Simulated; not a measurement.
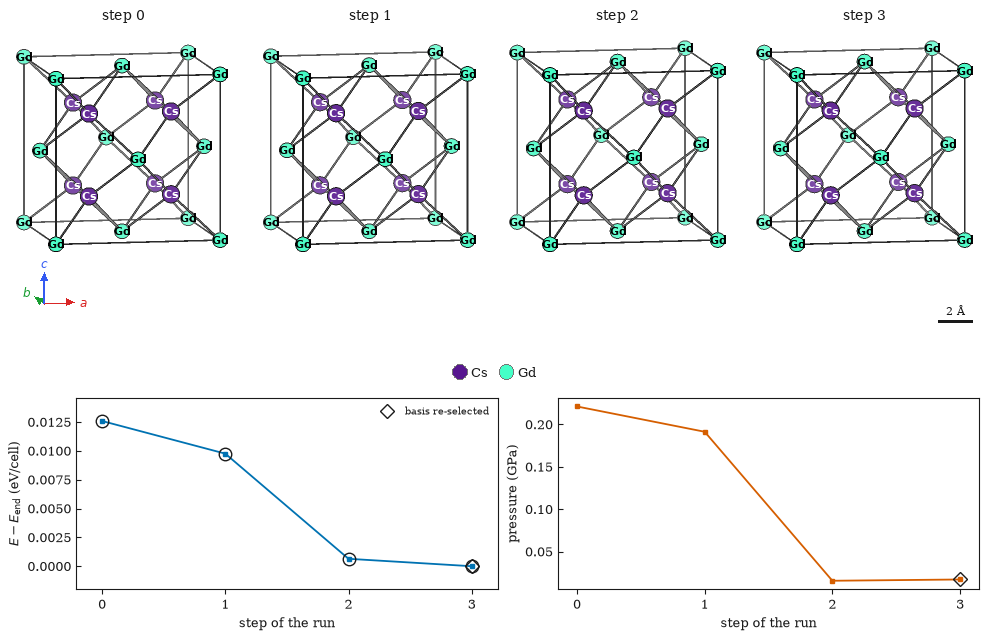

Frames of a relaxation of crystalline Cs$_{2}$Gd (a generated structure, set up in Fm-3m), marked on the history of the run. Style: ball-and-stick. Shown: the conventional cell (4 times the calculation's cell), slightly off an axis. Lengths and directions refer to the drawn axes.

The calculation used an electronic-structure code, DFT PBE, scalar-relativistic, plane waves, PAW. (plane-wave cutoff 420 eV; k-point mesh 8 × 8 × 8; occupations gaussian; smearing width 0.1 eV; collinear spin; cell and atoms relaxed; force threshold 0.01 eV/Å; at most 80 steps)

> What happens along the run?

Over 2 accepted moves (3 points after the start) the energy falls by 12.6 meV per cell of the calculation. All forces vanish by symmetry, so only the cell relaxes. The pressure goes from 0.22 to 0.02 GPa. The SCF was repeated once at an unchanged geometry on a basis and grid sized afresh for the cell, which shifted the energy by 0.6 meV per cell of the calculation at most. No atom moves by more than 0.005 Å relative to the cell. Cell: a = b = c 10.096 → 10.323 Å (+2.2 %). Volume +6.9 %. Near-neighbour distances that change, for instance: Cs–Gd 4.372 → 4.470 Å. The space group stays Fm-3m (No. 225). From step 0 to 1: volume +0.9 %, energy −2.8 meV per cell of the calculation. From step 1 to 2: volume +6.0 %, energy −9.1 meV per cell of the calculation. From step 2 to 3: energy −0.6 meV per cell of the calculation.

```tsv
step	E − E(0), meV/atom	pressure, GPa	volume, Å³/atom	note
0	0.00	0.22	85.746	
1	-0.94	0.19	86.499	
2	-3.98	0.02	91.662	
3	-4.20	0.02	91.662	same geometry, new basis
```

Run time: the PBE cell relaxation behind this (3 atoms in its input) needed 2.9 min of wall time on one thread of Arm Neoverse V1, with a peak memory of 0.81 GiB. Command: `dft run input.yaml --threads 1 --pin off --max-ram 2560MiB --backend cpu --events-out ev --progress --plain --runs-dir out`. The host was shared, and the program was a development build.
